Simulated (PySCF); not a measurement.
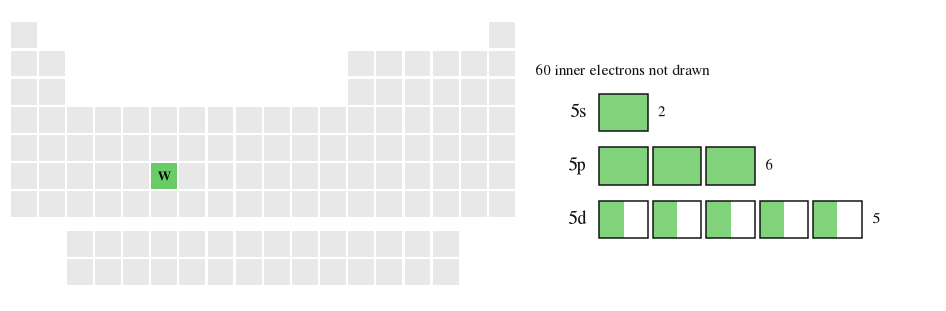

Fig. 1: Left, the place of tungsten in the periodic table; right, the outer shells of the nominal configuration: a box for each of the 2l + 1 orbitals, shaded by the share of the shell that is filled, with the electron count at the right.

# Atomic calculation, with input and output: W⁺

System: W⁺, configuration 1s2 2s2 2p6 3s2 3p6 3d10 4s2 4p6 4d10 4f14 5s2 5p6 5d5, multiplicity 6.
Method: unrestricted TPSSh, aug-cc-pVTZ-PP with ECP60, scalar-relativistic core potential (PySCF).

## Summary

- outcome: converged
- total energy (valence electrons, under a core potential): −66.977058 hartree
- ⟨S²⟩: 8.751
- SCF iterations: 6
- hardware: 1 CPU thread, shared host
- CPU time: 4 s (integrals apart)

## Notes

This is not the ground configuration of the species.

## Input file
```python
from pyscf import gto, scf, dft, mp, cc
mol = gto.M(atom="W 0 0 0", charge=1, spin=5, symmetry="D2h",
            basis="aug-cc-pVTZ-PP",
            ecp="aug-cc-pVTZ-PP")
mf = dft.UKS(mol, xc="TPSSH")
mf.irrep_nelec = {'Ag': (3, 1), 'B1g': (1, 0), 'B2g': (1, 0), 'B3g': (1, 0), 'B1u': (1, 1), 'B2u': (1, 1), 'B3u': (1, 1)}
mf.kernel()
```

The script is an equivalent of what the driver set up; the driver started from orbitals of its own, so the log can be shorter than this script's would be, and it computed the properties (radii, ⟨L²⟩, response) afterwards. It held the occupations shell by shell, which the script's counts by irreducible representation don't always enforce.

## Output (extracts)
```
damping factor = 0
level_shift factor = 0
DIIS = <class 'pyscf.scf.diis.CDIIS'>
diis_start_cycle = 1
diis_space = 10
diis_damp = 0
SCF conv_tol = 1e-09
SCF conv_tol_grad = None
number electrons alpha = 9  beta = 4
XC functionals = TPSSH
    V. N. Staroverov, G. E. Scuseria, J. Tao, and J. P. Perdew.,  J. Chem. Phys. 119, 12129 (2003)
cycle= 1 E= -66.9770397699875  delta_E= -0.0039  |g|= 0.00623  |ddm|= 0.0992
cycle= 2 E= -66.9770541549861  delta_E= -1.44e-05  |g|= 0.00308  |ddm|= 0.0213
cycle= 3 E= -66.9770579157669  delta_E= -3.76e-06  |g|= 0.00106  |ddm|= 0.00401
cycle= 4 E= -66.9770583550398  delta_E= -4.39e-07  |g|= 6.35e-05  |ddm|= 0.00119
cycle= 5 E= -66.9770583569409  delta_E= -1.9e-09  |g|= 1.35e-06  |ddm|= 7.06e-05
cycle= 6 E= -66.9770583569417  delta_E= -7.82e-13  |g|= 5.81e-09  |ddm|= 1.41e-06
converged SCF energy = -66.9770583569417  <S^2> = 8.7511922  2S+1 = 6.0003974
```

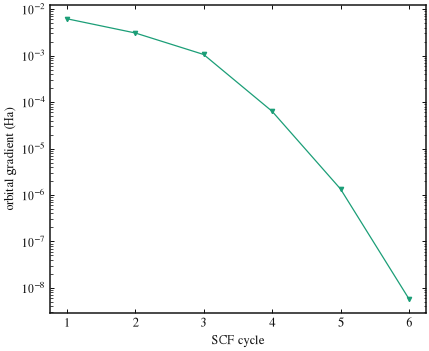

Fig. 2: Convergence: orbital gradient against the SCF cycle. The residual falls at every step. It goes from 0.0062 to 5.8×10⁻⁹ in 6 steps.

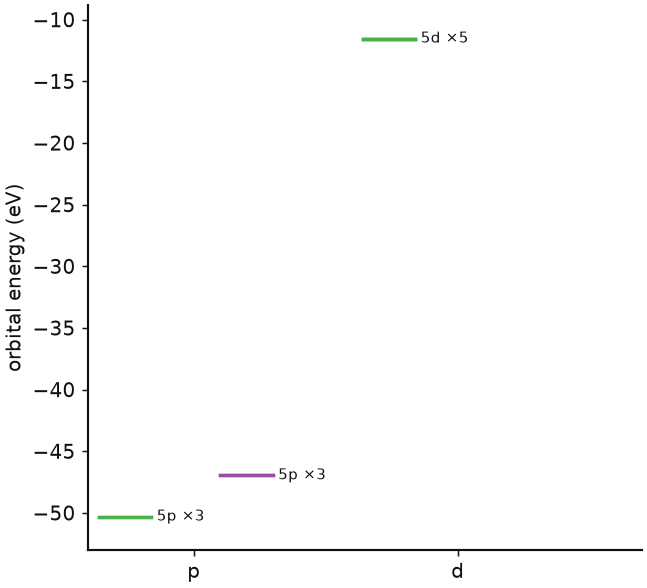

Fig. 3: Orbital energies of the mean field, from the top down to −50.3 eV, by angular momentum, α spin at the left of each column and β at the right; ×n counts the orbitals under one label. The highest filled orbital is 5d α at −11.5 eV, the lowest empty one s α at −11.2 eV.
